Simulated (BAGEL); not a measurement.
# HF/6-31G(d) (density fitting with qzvpp-jkfit, spherical functions) run of SiH2BrClO (SMILES O[SiH](Cl)Br)

Aim: the vertical singlet–triplet gap of SiH2BrClO at HF/6-31G* (density fitting with qzvpp-jkfit, spherical functions), from 2 runs. 

The results are computed with BAGEL 1.2.2.

33 further runs of the same task are left out: 3 that didn't finish, 30 set aside as unsound or not needed.

## Step 1: The molecule

The species is SiH2BrClO (6 atoms), meant as a singlet with charge 0. SMILES: `O[SiH](Cl)Br`. Geometry: relaxed at PBE0-D4/def2-TZVP. This is one conformer, not always the lowest.

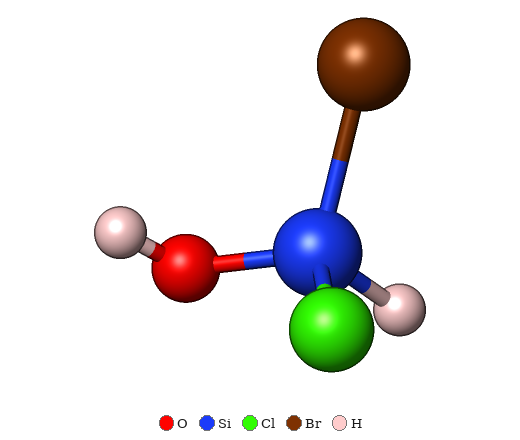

Viewed from a chosen angle; oxygen red, silicon blue, chlorine green, bromine brown, hydrogen pink.

## Step 2: The energy at HF/6-31G(d) (density fitting with qzvpp-jkfit, spherical functions)

input.json reads:

```json
{ "bagel": [

{
  "title": "molecule",
  "basis": "6-31gs.json",
  "df_basis": "qzvpp-jkfit",
  "angstrom": true,
  "geometry": [
    { "atom": "O", "xyz": [       0.744800,       1.104600,      -0.213800 ] },
    { "atom": "Si", "xyz": [       0.036200,      -0.276800,       0.254900 ] },
    { "atom": "Cl", "xyz": [       0.318200,      -1.760100,      -1.119300 ] },
    { "atom": "Br", "xyz": [      -2.141300,      -0.005500,       0.511700 ] },
    { "atom": "H", "xyz": [       0.440300,       1.539800,      -1.012700 ] },
    { "atom": "H", "xyz": [       0.643900,      -0.666000,       1.533000 ] }
  ]
},

{ "title": "hf", "charge": 0 },

{ "title": "print", "file": "orbitals.molden", "orbitals": true }

]}
```

The basis set 6-31G* is read from a file made from the Basis Set Exchange's data (not shown).

Command:

```sh
$ BAGEL_NUM_THREADS=1 BAGEL input.json > input.out
```

What it wrote:

```text
* using 1 threads per process

  ===============================================================
  ===============================================================

  *** Geometry ***

  { "atom" : "O", "xyz" : [      1.407468,      2.087391,     -0.404023 ] },
  { "atom" : "Si", "xyz" : [      0.068408,     -0.523076,      0.481691 ] },
  { "atom" : "Cl", "xyz" : [      0.601311,     -3.326107,     -2.115170 ] },
  { "atom" : "Br", "xyz" : [     -4.046471,     -0.010393,      0.966973 ] },
  { "atom" : "H", "xyz" : [      0.832046,      2.909800,     -1.913726 ] },
  { "atom" : "H", "xyz" : [      1.216795,     -1.258558,      2.896950 ] },

  Number of auxiliary basis functions:      635

  Since a DF basis is specified, we compute 2- and 3-index integrals:
    o Being stored without compression. Storage requirement is 0.038 GB

  Number of basis functions:       86
  Number of electrons      :       76

    * METHOD: MOLECULE                             0.49

  *** RHF ***

  === Nuclear Repulsion ===
   409.7043590337

      * DIIS with orbital gradients will be used.

  === RHF iteration (6-31gs.json) ===
      0      -3396.49454412          0.01666470           0.16
      1      -3396.60797335          0.01056124           0.15
      2      -3396.66759974          0.00102684           0.15
      3      -3396.66856874          0.00033853           0.15
      4      -3396.66866975          0.00007687           0.15
      5      -3396.66867665          0.00002011           0.14
      6      -3396.66867737          0.00000641           0.15
      7      -3396.66867745          0.00000147           0.15
      8      -3396.66867745          0.00000047           0.15
      9      -3396.66867745          0.00000016           0.14
     10      -3396.66867745          0.00000004           0.14
     11      -3396.66867745          0.00000001           0.15
     12      -3396.66867745          0.00000000           0.15
    * SCF iteration converged.

    * Permanent dipole moment:
           (   -0.144873,    -0.430749,     0.160320) a.u.

    * METHOD: HF                                   2.26

    * METHOD: PRINT                                0.02

  ===============================================================
```

Wall time 2.9 s (1 thread of Arm Neoverse V1, shared host); peak memory 0.17 GiB.

## Step 3: The triplet, same level

input.json reads:

```json
{ "bagel" : [

{
  "title" : "molecule",
  "basis" : "6-31gs.json",
  "df_basis" : "qzvpp-jkfit",
  "angstrom" : "true",
  "geometry" : [
    { "atom" : "O", "xyz" : [       0.744800,       1.104600,      -0.213800 ] },
    { "atom" : "Si", "xyz" : [       0.036200,      -0.276800,       0.254900 ] },
    { "atom" : "Cl", "xyz" : [       0.318200,      -1.760100,      -1.119300 ] },
    { "atom" : "Br", "xyz" : [      -2.141300,      -0.005500,       0.511700 ] },
    { "atom" : "H", "xyz" : [       0.440300,       1.539800,      -1.012700 ] },
    { "atom" : "H", "xyz" : [       0.643900,      -0.666000,       1.533000 ] }
  ]
},

{ "title" : "uhf", "charge" : 0, "nopen" : 2 },

{ "title" : "print", "file" : "orbitals.molden", "orbitals" : "true" }

]}
```

The basis set 6-31G* is read from a file made from the Basis Set Exchange's data (not shown).

Command:

```sh
$ BAGEL_NUM_THREADS=1 BAGEL input.json > input.out
```

What it wrote:

```text
* using 1 threads per process

  ===============================================================
  ===============================================================

  *** Geometry ***

  { "atom" : "O", "xyz" : [      1.407468,      2.087391,     -0.404023 ] },
  { "atom" : "Si", "xyz" : [      0.068408,     -0.523076,      0.481691 ] },
  { "atom" : "Cl", "xyz" : [      0.601311,     -3.326107,     -2.115170 ] },
  { "atom" : "Br", "xyz" : [     -4.046471,     -0.010393,      0.966973 ] },
  { "atom" : "H", "xyz" : [      0.832046,      2.909800,     -1.913726 ] },
  { "atom" : "H", "xyz" : [      1.216795,     -1.258558,      2.896950 ] },

  Number of auxiliary basis functions:      635

  Since a DF basis is specified, we compute 2- and 3-index integrals:
    o Being stored without compression. Storage requirement is 0.038 GB

  Number of basis functions:       86
  Number of electrons      :       76

    * METHOD: MOLECULE                             0.50

  *** Open-shell HF ***

  === Nuclear Repulsion ===
   409.7043590337

      * DIIS with orbital gradients will be used.

  === UHF iteration (6-31gs.json) ===
      0      -3396.09851630          0.03411438           0.33
      1      -3396.23136495          0.02623318           0.32
      2      -3396.30268909          0.01742121           0.32
      3      -3396.35710784          0.00245056           0.32
      4      -3396.37330731          0.00210738           0.33
      5      -3396.38621384          0.00143298           0.32
      6      -3396.39353643          0.00078809           0.32
      7      -3396.39515558          0.00064783           0.32
      8      -3396.39646423          0.00044963           0.32
      9      -3396.39743990          0.00031401           0.32
     10      -3396.39786595          0.00018616           0.33
     11      -3396.39804428          0.00013638           0.32
     12      -3396.39814098          0.00011563           0.32
     13      -3396.39821626          0.00010247           0.32
     14      -3396.39829283          0.00009207           0.32
     15      -3396.39835155          0.00008672           0.33
     16      -3396.39838750          0.00008535           0.32
     17      -3396.39841768          0.00008484           0.32
     18      -3396.39844848          0.00008458           0.32
     19      -3396.39847696          0.00008448           0.33
     20      -3396.39851415          0.00008439           0.33
     21      -3396.39857091          0.00008424           0.32
     22      -3396.39863887          0.00008404           0.32
     23      -3396.39870271          0.00008385           0.32
     24      -3396.39877282          0.00008361           0.33
     25      -3396.39884353          0.00008337           0.34
     26      -3396.39891162          0.00008297           0.34
[... 40 lines of this table left out ...]
     67      -3396.40033706          0.00000005           0.32
     68      -3396.40033706          0.00000004           0.32
     69      -3396.40033706          0.00000003           0.32
     70      -3396.40033706          0.00000003           0.32
     71      -3396.40033706          0.00000003           0.32
     72      -3396.40033706          0.00000003           0.33
     73      -3396.40033706          0.00000003           0.33
     74      -3396.40033706          0.00000003           0.33
     75      -3396.40033706          0.00000002           0.33
     76      -3396.40033706          0.00000002           0.31
     77      -3396.40033706          0.00000002           0.32
     78      -3396.40033706          0.00000001           0.32
     79      -3396.40033706          0.00000001           0.32
    * SCF iteration converged.

    * S^2 (UHF) is 2.0115

    * Permanent dipole moment:
           (    1.094913,    -0.847173,    -0.203615) a.u.

    * METHOD: UHF                                 26.24

    * METHOD: PRINT                                0.02

  ===============================================================
```

It took 27 s on 1 thread of Arm Neoverse V1, shared host; peak memory 0.17 GiB.

## Step 4: What came out

At HF/6-31G* (density fitting with qzvpp-jkfit, spherical functions):

| quantity | value |
| --- | --- |
| singlet: total energy | -3396.66868 Eh |
| singlet: dipole moment | 1.22 D |
| singlet: HOMO energy | -11.77 eV |
| singlet: LUMO energy | 3.81 eV |
| singlet: HOMO–LUMO gap | 15.58 eV |
| triplet: total energy | -3396.40034 Eh |
| triplet: dipole moment | 3.56 D |
| triplet: ⟨S²⟩ | 2.011 |
| vertical energy of the triplet above the singlet | 7.302 eV |

**Reading.** At this shape the triplet lies 7.30 eV (168 kcal/mol) above the singlet.
